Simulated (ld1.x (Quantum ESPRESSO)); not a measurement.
# Changing the settings of a PAW potential for Hf

One potential is built and tested. Then one design choice at a time is changed, to learn what it costs or gains.

Program: ld1.x (Quantum ESPRESSO) 7.5. Reference atom: PBEsol, scalar-relativistic, spherical and spin-unpolarised. All values are calculated.

1 further run of the same task is left out (it didn't finish).

## Step 1: Settings

Typed settings, in words:

* element: hafnium (Hf, Z = 72)
* type: PAW
* frozen core: [Kr] 4d10 4f14
* valence charge: 12
* reference configuration: 5s2 5p6 5d2 6s0 6p0 (charge +2)
* partial waves: 5s (bound): rcut 1.75, rcutus 2.20 bohr; 6s (bound, empty): rcut 1.75, rcutus 2.20 bohr; 5p (bound): rcut 2.45, rcutus 2.60 bohr; 6p (bound, empty): rcut 2.45, rcutus 2.60 bohr; 5d (bound): rcut 1.65, rcutus 2.15 bohr; 5d channel at -0.5 Ry: rcut 1.65, rcutus 2.15 bohr
* local potential: all-electron potential smoothed inside 2.10 bohr (lloc = -1)
* core correction: not asked for
* augmentation charge: PSQ, inside the norm-conserving radii

The nodes and maxima of the atom's own shells, from an earlier all-electron run, set the scale for the radii.

All-electron outer shells of the reference configuration (PBEsol, scalar-relativistic, ld1.x):

```
shell  level (eV)  outermost node (bohr)  outermost maximum (bohr)
   5s      -82.11                   0.55                      1.01
   5p      -50.65                   0.60                      1.16
   4f      -31.94                      –                      0.45
   6s      -17.39                   1.36                      2.65
   5d      -16.69                   0.67                      1.65
   6p      -11.85                   1.62                      3.36
   5f       -4.27                   1.05                      5.67
```

## Step 2: Generation of the first potential

The input, Hf.in:

```
 &input
   title='Hf', zed=72., rel=1, dft='PBESOL', iswitch=3,
   config='[Xe] 4f14 5d2 6s0 6p0',
   nld=3, rlderiv=2.85, eminld=-8.0, emaxld=5.0, deld=0.04
 /
 &inputp
   pseudotype=3, lpaw=.true., tm=.true., lloc=-1, rcloc=2.10,
   nlcc=.false.,
   which_augfun='PSQ', rmatch_augfun_nc=.true.,
   file_pseudopw='Hf.UPF', file_wfcaegen='ae.wfc', file_wfcncgen='nc.wfc', file_beta='beta', file_chi='chi', file_wfcusgen='us.wfc'
 /
6
5S  1  0   2.00   0.00  1.75  2.20  0.0
6S  2  0   0.00   0.00  1.75  2.20  0.0
5P  2  1   6.00   0.00  2.45  2.60  0.0
6P  3  1   0.00   0.00  2.45  2.60  0.0
5D  3  2   2.00   0.00  1.65  2.15  0.0
5D  3  2   0.00  -0.50  1.65  2.15  0.0
 &test
   configts(1)='5s2 5p6 5d2 6s0 6p0'
 /
```

Started as:

```sh
ld1.x < Hf.in > Hf.out
```

Output in Hf.out (without the banner and most projector matrices):

```text
     Program LD1 v.7.5
     --------------------------- All-electron run ----------------------------

     Hf
     scalar relativistic calculation

     atomic number is 72.00
     dft =PBESOL   lsd =0 sic =0 latt =0  beta=0.20 tr2=1.0E-14
     Exchange-correlation= PBESOL
                           (   1   4  10   8   0   0   0)
     mesh =1271 r(mesh) =  99.31870 a.u. xmin = -7.00 dx = 0.01250
     1 Ry =  13.60569312 eV, c = 137.03599908

     n l     nl                  e(Ry)          e(Ha)          e(eV)
     1 0     1S 1( 2.00)     -4797.9113     -2398.9557    -65278.9091
     2 0     2S 1( 2.00)      -821.4720      -410.7360    -11176.6965
     2 1     2P 1( 6.00)      -721.4854      -360.7427     -9816.3085
     3 0     3S 1( 2.00)      -188.0132       -94.0066     -2558.0502
     3 1     3P 1( 6.00)      -158.1487       -79.0743     -2151.7221
     4 0     4S 1( 2.00)       -38.7406       -19.3703      -527.0927
     4 1     4P 1( 6.00)       -28.9429       -14.4715      -393.7888
     3 2     3D 1(10.00)      -122.7990       -61.3995     -1670.7659
     5 0     5S 1( 2.00)        -6.0351        -3.0175       -82.1113
     5 1     5P 1( 6.00)        -3.7224        -1.8612       -50.6454
     4 2     4D 1(10.00)       -16.2871        -8.1435      -221.5966
     4 3     4F 1(14.00)        -2.3472        -1.1736       -31.9347
     5 2     5D 1( 2.00)        -1.2269        -0.6135       -16.6932
     6 0     6S 1( 0.00)        -1.2784        -0.6392       -17.3938
     6 1     6P 1( 0.00)        -0.8710        -0.4355       -11.8500

     final scf error:  1.1E-15 reached in  27 iterations

     Etot =  -30145.698005 Ry,  -15072.849003 Ha, -410153.116035 eV

     Ekin =   33032.223400 Ry,   16516.111700 Ha,  449426.294752 eV
     Encl =  -74305.794279 Ry,  -37152.897140 Ha,-1010981.834225 eV
     Eh   =   11733.225581 Ry,    5866.612790 Ha,  159638.666594 eV
     Exc  =    -605.352706 Ry,    -302.676353 Ha,   -8236.243156 eV

     normalization and overlap integrals

     s(1S/1S) =  1.000000  <r> =   0.0190  <r2> =    0.0005  r(max) =   0.0120
     s(2S/2S) =  1.000000  <r> =   0.0804  <r2> =    0.0076  r(max) =   0.0679
     s(2P/2P) =  1.000000  <r> =   0.0717  <r2> =    0.0063  r(max) =   0.0556
     s(3S/3S) =  1.000000  <r> =   0.2087  <r2> =    0.0498  r(max) =   0.1917
     s(3P/3P) =  1.000000  <r> =   0.2086  <r2> =    0.0504  r(max) =   0.1893
     s(4S/4S) =  1.000000  <r> =   0.4683  <r2> =    0.2477  r(max) =   0.4375
     s(4P/4P) =  1.000000  <r> =   0.4978  <r2> =    0.2820  r(max) =   0.4599
     s(3D/3D) =  1.000000  <r> =   0.1890  <r2> =    0.0419  r(max) =   0.1550
     s(5S/5S) =  1.000000  <r> =   1.1346  <r2> =    1.4487  r(max) =   1.0109
     s(5P/5P) =  1.000000  <r> =   1.3380  <r2> =    2.0331  r(max) =   1.1599
     s(4D/4D) =  1.000000  <r> =   0.5353  <r2> =    0.3325  r(max) =   0.4716
     s(4F/4F) =  1.000000  <r> =   0.6765  <r2> =    0.5924  r(max) =   0.4542
     s(5D/5D) =  1.000000  <r> =   2.1050  <r2> =    5.2235  r(max) =   1.6460
     s(6S/6S) =  1.000000  <r> =   2.9904  <r2> =   10.0226  r(max) =   2.6468
     s(6P/6P) =  1.000000  <r> =   3.7616  <r2> =   15.8696  r(max) =   3.3563

     ------------------------ End of All-electron run ------------------------

     --------------------- Generating PAW atomic setup --------------------

      Generating local potential from pseudized AE potential:
      Matching radius rcloc =   2.1000

      Local pseudo, rcloc= 2.113 Estimated cut-off energy=     5.25 Ry

      Computing core charge for PAW:

       r > 0.91 : true rho core
       r < 0.91 : rho core = a sin(br)/r    a=  28.89  b=   2.88

      Integrated core pseudo-charge :  13.11
      Wfc-us  5S rcutus= 2.222  Estimated cut-off energy=    11.75 Ry
      Wfc-us  6S rcutus= 2.222  Estimated cut-off energy=    24.11 Ry
      Wfc-us  5P rcutus= 2.581  Estimated cut-off energy=    13.30 Ry
      Wfc-us  6P rcutus= 2.581  Estimated cut-off energy=    10.27 Ry
      Wfc-us  5D rcutus= 2.167  Estimated cut-off energy=    24.33 Ry
      Wfc-us  5D rcutus= 2.167  Estimated cut-off energy=    27.17 Ry

     Required augmentation: PSQ   radius:    2.600000

     Q pseudized with Bessel functions
     Expected ecutrho=     177.2099 due to l1=  2   l2=  2

     Estimated PAW energy = -684.904093 Ryd

     The PAW screened D coefficients
    -0.27701     3.28926     0.00000     0.00000     0.00000     0.00000
     3.28926     2.83227     0.00000     0.00000     0.00000     0.00000
     0.00000     0.00000    -2.18259    -0.61790     0.00000     0.00000
     0.00000     0.00000    -0.61790     0.07028     0.00000     0.00000
     0.00000     0.00000     0.00000     0.00000    -0.26171    -0.18687
     0.00000     0.00000     0.00000     0.00000    -0.18687    -0.12886

     The PAW descreened D coefficients (US)
     0.98550    -0.43928     0.00000     0.00000     0.00000     0.00000
    -0.43928    -2.64849     0.00000     0.00000     0.00000     0.00000
     0.00000     0.00000     2.74408     1.30413     0.00000     0.00000
     0.00000     0.00000     1.30413     0.78710     0.00000     0.00000
     0.00000     0.00000     0.00000     0.00000     0.45486    -0.25898
     0.00000     0.00000     0.00000     0.00000    -0.25898     0.10560

     ------------------- End of pseudopotential generation -------------------

     [... the all-electron block is printed once more ...]


     Computing logarithmic derivative in   2.83517
     Computing logarithmic derivative in   2.83517
     Computing the partial wave expansion
     R is outside the sphere for l=    0 j= 0.00
     R is outside the sphere for l=    0 j= 0.00
     R is outside the sphere for l=    1 j= 0.00
     R is outside the sphere for l=    1 j= 0.00
     R is outside the sphere for l=    2 j= 0.00
     R is outside the sphere for l=    2 j= 0.00

     ---------------------- Testing the pseudopotential ----------------------

     Hf
     scalar relativistic calculation

     atomic number is 72.00   valence charge is 12.00
     dft = SLA  PW   PSX  PSC   lsd =0 sic =0 latt =0  beta=0.20 tr2=1.0E-14
     mesh =1271 r(mesh) =  99.31870 xmin = -7.00 dx = 0.01250

     n l     nl             e AE (Ry)        e PS (Ry)    De AE-PS (Ry)
     1 0     5S   1( 2.00)       -6.03507       -6.03509        0.00002
     2 1     5P   1( 6.00)       -3.72237       -3.72238        0.00002
     3 2     5D   1( 2.00)       -1.22693       -1.22695        0.00002
     2 0     6S   1( 0.00)       -1.27842       -1.27845        0.00002
     3 1     6P   1( 0.00)       -0.87096       -0.87098        0.00002

     eps = 3.1E-15  iter = 22

     Etot =  -30145.698005 Ry,  -15072.849003 Ha, -410153.116035 eV
     Etotps =  -684.904111 Ry,    -342.452055 Ha,   -9318.595147 eV

     Ekin =     197.929158 Ry,      98.964579 Ha,    2692.963390 eV
     Encl =    -340.548578 Ry,    -170.274289 Ha,   -4633.399443 eV
     Ehrt =      63.066692 Ry,      31.533346 Ha,     858.066058 eV
     Ecxc =    -605.351383 Ry,    -302.675692 Ha,   -8236.225152 eV

     ---------------------- End of pseudopotential test ----------------------
```

Run time: 2.8 s. Hardware: 1 thread, shared host. (Generation and the later configuration tests together.)

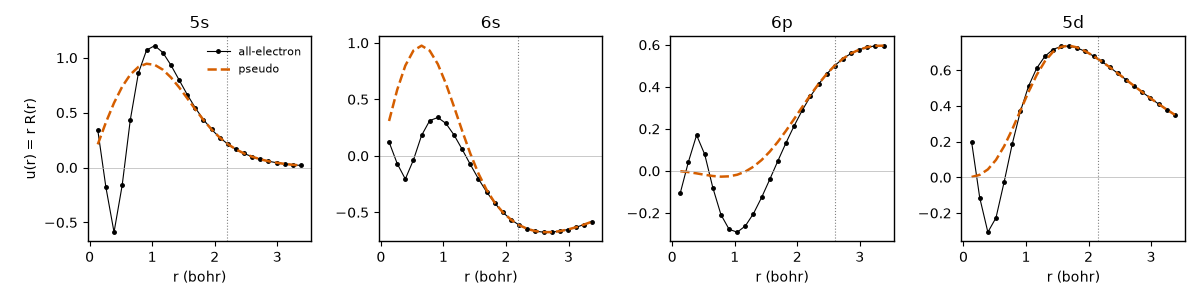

Bound waves of the atom and their pseudo partners (5s, 6s, 6p, 5d), with the matching radii dotted. The curves join 26 sampled radii, too few to resolve the innermost nodes.

## Step 3: Configuration tests

The input, Hf.test.in:

```
 &input
   title='Hf', zed=72., rel=1, dft='PBESOL', iswitch=2,
   config='[Xe] 4f14 5d2 6s0 6p0'
 /
 &test
   file_pseudo='Hf.UPF', nconf=8,
   configts(1)='5s2 5p6 5d2 6s0 6p0',
   configts(2)='5s2 5p6 5d2 6s2 6p0',
   configts(3)='5s2 5p6 5d2 6s1 6p0',
   configts(4)='5s2 5p6 5d1 6s0 6p0',
   configts(5)='5s2 5p6 5d2.5 6s1.5 6p0',
   configts(6)='5s2 5p6 5d2 6s0 6p1',
   configts(7)='5s2 5p5 5d2 6s2 6p0',
   configts(8)='5s2 5p6 5d2 6s0 6p2'
 /
```

Started as:

```sh
ld1.x < Hf.test.in > Hf.test.out
```

Hf.test.out, the pseudopotential blocks:

```text
     ---------------------- Testing the pseudopotential ----------------------

     Hf
     scalar relativistic calculation

     atomic number is 72.00   valence charge is 12.00
     dft =SLA  PW   PSX  PSC   lsd =0 sic =0 latt =0  beta=0.20 tr2=1.0E-14
     mesh =1271 r(mesh) =  99.31870 xmin = -7.00 dx = 0.01250

     n l     nl             e AE (Ry)        e PS (Ry)    De AE-PS (Ry)
     1 0     5S   1( 2.00)       -6.03507       -6.03509        0.00002
     2 1     5P   1( 6.00)       -3.72237       -3.72238        0.00002
     3 2     5D   1( 2.00)       -1.22693       -1.22695        0.00002
     2 0     6S   1( 0.00)       -1.27842       -1.27845        0.00002
     3 1     6P   1( 0.00)       -0.87096       -0.87098        0.00002

     eps = 2.7E-15  iter = 64

     Etot =  -30145.698005 Ry,  -15072.849003 Ha, -410153.116035 eV
     Etotps =  -684.904111 Ry,    -342.452055 Ha,   -9318.595150 eV

     Ekin =     197.929158 Ry,      98.964579 Ha,    2692.963390 eV
     Encl =    -340.548578 Ry,    -170.274289 Ha,   -4633.399445 eV
     Ehrt =      63.066692 Ry,      31.533346 Ha,     858.066058 eV
     Ecxc =    -605.351383 Ry,    -302.675692 Ha,   -8236.225152 eV

     ---------------------- End of pseudopotential test ----------------------

     ---------------------- Testing the pseudopotential ----------------------

     Hf
     [...]
     n l     nl             e AE (Ry)        e PS (Ry)    De AE-PS (Ry)
     1 0     5S   1( 2.00)       -4.92741       -4.92461       -0.00280
     2 1     5P   1( 6.00)       -2.61577       -2.61402       -0.00175
     3 2     5D   1( 2.00)       -0.19948       -0.19953        0.00005
     2 0     6S   1( 2.00)       -0.37710       -0.37803        0.00093
     3 1     6P   1( 0.00)       -0.10069       -0.10163        0.00094

     eps = 7.9E-15  iter = 53

     Etot =  -30147.327533 Ry,  -15073.663767 Ha, -410175.286894 eV
     Etotps =  -686.535443 Ry,    -343.267722 Ha,   -9340.790560 eV
     dEtot_ae =      -1.629528 Ry
     dEtot_ps =      -1.631333 Ry,   Delta E=       0.001804 Ry

     [...]
     ---------------------- End of pseudopotential test ----------------------

     ---------------------- Testing the pseudopotential ----------------------

     Hf
     [...]
     n l     nl             e AE (Ry)        e PS (Ry)    De AE-PS (Ry)
     1 0     5S   1( 2.00)       -5.43843       -5.43583       -0.00260
     2 1     5P   1( 6.00)       -3.12754       -3.12584       -0.00170
     3 2     5D   1( 2.00)       -0.67976       -0.67961       -0.00015
     2 0     6S   1( 1.00)       -0.80898       -0.80975        0.00076
     3 1     6P   1( 0.00)       -0.46543       -0.46642        0.00099

     eps = 4.1E-15  iter =116

     Etot =  -30146.738930 Ry,  -15073.369465 Ha, -410167.278537 eV
     Etotps =  -685.945758 Ry,    -342.972879 Ha,   -9332.767488 eV
     dEtot_ae =      -1.040925 Ry
     dEtot_ps =      -1.041648 Ry,   Delta E=       0.000723 Ry

     [...]
     ---------------------- End of pseudopotential test ----------------------

     ---------------------- Testing the pseudopotential ----------------------

     Hf
     [...]
     n l     nl             e AE (Ry)        e PS (Ry)    De AE-PS (Ry)
     1 0     5S   1( 2.00)       -6.93224       -6.95169        0.01946  !
     2 1     5P   1( 6.00)       -4.59757       -4.61239        0.01482  !
     3 2     5D   1( 1.00)       -1.99168       -1.99871        0.00703  !
     2 0     6S   1( 0.00)       -1.89303       -1.89612        0.00309
     3 1     6P   1( 0.00)       -1.40130       -1.40441        0.00311

     eps = 4.5E-15  iter = 28

     Etot =  -30144.097638 Ry,  -15072.048819 Ha, -410131.341933 eV
     Etotps =  -683.300507 Ry,    -341.650253 Ha,   -9296.777008 eV
     dEtot_ae =       1.600367 Ry
     dEtot_ps =       1.603604 Ry,   Delta E=      -0.003237 Ry

     [...]
     ---------------------- End of pseudopotential test ----------------------

     ---------------------- Testing the pseudopotential ----------------------

     Hf
     [...]
     n l     nl             e AE (Ry)        e PS (Ry)    De AE-PS (Ry)
     1 0     5S   1( 2.00)       -4.87162       -4.86675       -0.00487
     2 1     5P   1( 6.00)       -2.56426       -2.56114       -0.00312
     3 2     5D   1( 2.50)       -0.17031       -0.17027       -0.00004
     2 0     6S   1( 1.50)       -0.36173       -0.36281        0.00108
     3 1     6P   1( 0.00)       -0.09525       -0.09634        0.00109

     eps = 7.5E-15  iter =127

     Etot =  -30147.235294 Ry,  -15073.617647 Ha, -410174.031919 eV
     Etotps =  -686.442558 Ry,    -343.221279 Ha,   -9339.526789 eV
     dEtot_ae =      -1.537289 Ry
     dEtot_ps =      -1.538447 Ry,   Delta E=       0.001158 Ry

     [...]
     ---------------------- End of pseudopotential test ----------------------
```

3 tests gave no usable energy difference (5s2 5p6 5d2 6s0 6p1; 5s2 5p5 5d2 6s2 6p0; 5s2 5p6 5d2 6s0 6p2); the test run stopped with "negative rho".

Excitation and ionisation energies from 5s2 5p6 5d2 6s0 6p0, with the error of the potential.

| valence configuration | charge | ΔE all-electron (eV) | error AE − PS (meV) |
| --- | --- | --- | --- |
| 5s2 5p6 5d2 6s2 6p0 | 0 | -22.171 | +25 |
| 5s2 5p6 5d2 6s1 6p0 | +1 | -14.163 | +9.8 |
| 5s2 5p6 5d1 6s0 6p0 | +3 | 21.774 | -44 |
| 5s2 5p6 5d2.5 6s1.5 6p0 | 0 | -20.916 | +16 |

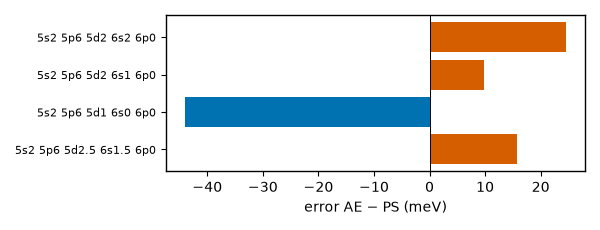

Error of the potential in each test configuration.

## Step 4: Scattering by logarithmic derivatives

Taken from the files of the generation run. The phase is arctan(r·u′/u) with u = r·R, unwrapped, with energies in Ry. A pole is an energy at which the radial function vanishes at the test radius. The pseudo phase is shifted by a multiple of π to meet the all-electron one at the reference energy. Levels narrower than the energy grid can be missing from the poles. Left out: s, where the overlap operator is not positive , so their phases aren't trusted. The last column is the largest difference on the grid between −1 and +1 Ry.

| channel | radius (bohr) | reference (Ry) | poles AE | poles PS | window around the reference with phases within 0.05 rad (Ry) | largest difference near zero (rad) |
| --- | --- | --- | --- | --- | --- | --- |
| p | 2.83 | -0.87 | -3.64, 2.28 | -3.65, 1.43 | below 0.6 | 0.059 |
| d | 2.83 | -1.23 | -0.69, 4.86 | -0.69, 4.97 | the whole range | 0.000 |

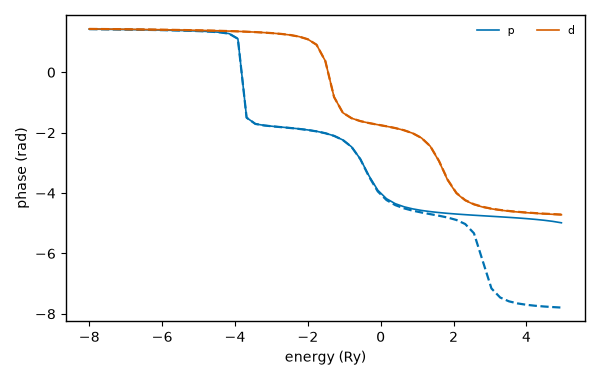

All-electron (solid) and pseudo (dashed) phases against energy.

## Step 5: Cutoff and ghost test in a Bessel basis

A separate test, outside the generator: the pseudo-atom's Hamiltonian at the reference potential is diagonalised in spherical Bessel functions j_l(qr) that vanish at 20 bohr, with q² up to the cutoff.

No cutoffs are read. The overlap operator is not positive in s (lowest eigenvalue -0.003), so the test is not defined there. The ghost test is not conclusive.

(Part 1 of 2 ends here.)
